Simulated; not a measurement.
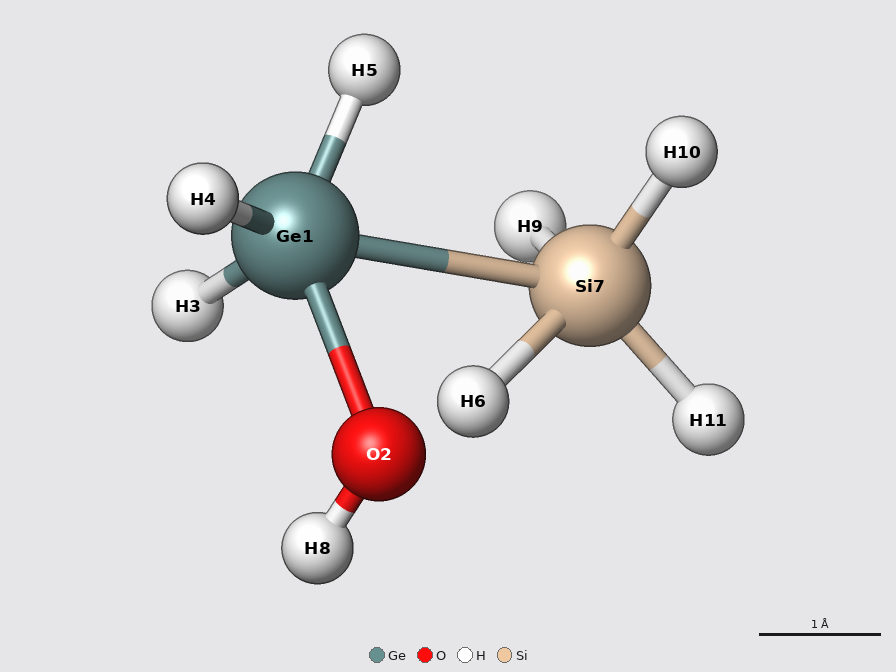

The picture comes from a calculation with the program.

Numbered structure. Geometry: start.

Estimate the angles O2–Ge1–H3, O2–Ge1–H4, O2–Ge1–H5, O2–Ge1–Si7, H3–Ge1–Si7, H4–Ge1–Si7, H5–Ge1–Si7, Ge1–O2–H8, Ge1–Si7–H6, Ge1–Si7–H9, Ge1–Si7–H10, Ge1–Si7–H11.

```csv
angle,degrees
O2–Ge1–H3,100.2
O2–Ge1–H4,88.0
O2–Ge1–H5,138.8
O2–Ge1–Si7,75.2
H3–Ge1–Si7,100.9
H4–Ge1–Si7,144.1
H5–Ge1–Si7,71.8
Ge1–O2–H8,112.4
Ge1–Si7–H6,48.6
Ge1–Si7–H9,89.5
Ge1–Si7–H10,100.1
Ge1–Si7–H11,141.0
```

Timing: the PBE0-D4/def2-SVP run behind this (11 atoms in its input) took 5.8 min (wall time) on 4 threads of Intel Xeon at 2.5 GHz. The host was shared with other jobs. The program was a development build.
